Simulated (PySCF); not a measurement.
B₃H₃O₃ (charge +1): single-point calculation

- system: B₃H₃O₃, charge +1, multiplicity 2
- method: r2SCAN/6-31G*, UKS (PySCF 2.14.0)

The run did not end well. The geometry is that of the parent species in another charge or spin state. The geometry comes from this level: PBE0-D4/def2-TZVP.

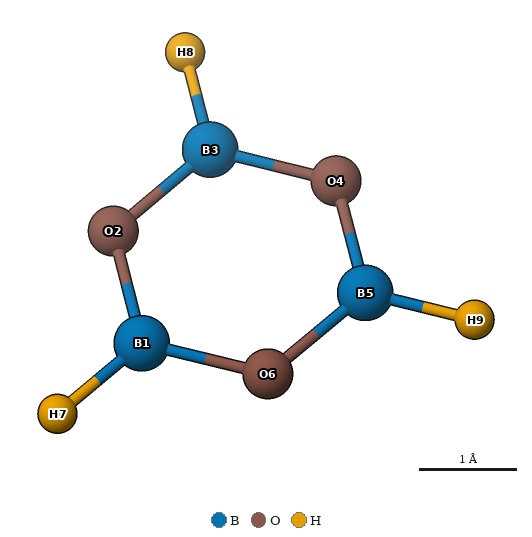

Fig. 1: The structure as given in the input (ball-and-stick view, seen at a tilt; atoms are numbered from 1 in the order of the input). Bond lengths as drawn: B–H 1.19 Å and B–O 1.37 Å.

### Input (calc.py)
```python
from pyscf import gto, dft

molecule = gto.M(
    atom=[
    ('B', (1.301600, 0.115800, -0.424700)),
    ('O', (0.612800, -1.053500, -0.624800)),
    ('B', (-0.686900, -1.172700, -0.202300)),
    ('O', (-1.297400, -0.115400, 0.423200)),
    ('B', (-0.614800, 1.056900, 0.626900)),
    ('O', (0.684600, 1.168900, 0.201600)),
    ('H', (2.429300, 0.216200, -0.792600)),
    ('H', (-1.281900, -2.188700, -0.377500)),
    ('H', (-1.147300, 1.972500, 1.170100)),
],
    basis='6-31g*',
    verbose=3,
    spin=1,
    max_memory=1860,
    charge=1,
)

mf = dft.UKS(molecule)
mf.xc = 'r2scan'
mf.grids.level = 5
mf.conv_tol = 1e-10
mf.kernel()
if not mf.converged:
    mf = mf.newton().run(mf.mo_coeff, mf.mo_occ)

e_final = mf.e_tot
print(f'total energy: {e_final:.8f} hartree')
```

Command:
```bash
OMP_NUM_THREADS=1 python calc.py
```

### The program's output
```
WARN: HOMO -0.401790734108174 >= LUMO -0.401790734108174

WARN: HOMO -0.535016458331177 >= LUMO -0.534503902490413

WARN: HOMO -0.534771961910691 >= LUMO -0.53441158599896

WARN: HOMO -0.534880474629388 >= LUMO -0.534771059947149

WARN: HOMO -0.534757804770796 >= LUMO -0.534541885644422

WARN: HOMO -0.534841402917464 >= LUMO -0.534580152222208

WARN: HOMO -0.53484192207326 >= LUMO -0.534464019839289

WARN: HOMO -0.534947745772999 >= LUMO -0.534779678414628

WARN: HOMO -0.535187093078236 >= LUMO -0.535035046624966

WARN: HOMO -0.534597331623359 >= LUMO -0.534308976183711

WARN: HOMO -0.534277884548572 >= LUMO -0.534061500095859

WARN: HOMO -0.534613964950365 >= LUMO -0.534423656377044

WARN: HOMO -0.534396299175217 >= LUMO -0.534193947371399

WARN: HOMO -0.535465221837361 >= LUMO -0.534770443036604

WARN: HOMO -0.534595936302079 >= LUMO -0.533833679800746

WARN: HOMO -0.535063267513453 >= LUMO -0.534496402522149

WARN: HOMO -0.535346358215572 >= LUMO -0.534886489372125

WARN: HOMO -0.535545019495189 >= LUMO -0.535396808014908

WARN: HOMO -0.53507815704121 >= LUMO -0.534760368285025

WARN: HOMO -0.535454554631269 >= LUMO -0.534643675547484

WARN: HOMO -0.534627687227784 >= LUMO -0.533936422172111

WARN: HOMO -0.535090124698802 >= LUMO -0.5347845351541

WARN: HOMO -0.534932405040827 >= LUMO -0.534408296502887

WARN: HOMO -0.534800558365765 >= LUMO -0.534500767091517

WARN: HOMO -0.534706705379418 >= LUMO -0.534002894659626

WARN: HOMO -0.53391291922545 >= LUMO -0.533734536963559

WARN: HOMO -0.534684556854959 >= LUMO -0.534484628003952

WARN: HOMO -0.534899067116236 >= LUMO -0.534816898256106

WARN: HOMO -0.534871566700326 >= LUMO -0.53474781852454

WARN: HOMO -0.535214952380424 >= LUMO -0.534868629343436

WARN: HOMO -0.534749808729545 >= LUMO -0.534676728273865

WARN: HOMO -0.534614077383378 >= LUMO -0.534381715690083

WARN: HOMO -0.534616672557306 >= LUMO -0.534607731223745

WARN: HOMO -0.53463233696968 >= LUMO -0.534559597066443

WARN: HOMO -0.534698511554806 >= LUMO -0.534656242979509

WARN: HOMO -0.534669643371184 >= LUMO -0.534605742814907

SCF not converged.
SCF energy = -301.712657100308 after 50 cycles  <S^2> = 0.75251009  2S+1 = 2.0025085
```

### Outcome

- outcome: stopped at the time limit
- basis functions: 90
- hardware: 1 thread of Intel Xeon @ 2.50GHz (Skylake/Cascade Lake), 192 GiB of memory available, shared host
- wall time: 6.7 min
- peak memory: 0.99 GiB

The run was cut off by its time limit, so the output is incomplete.
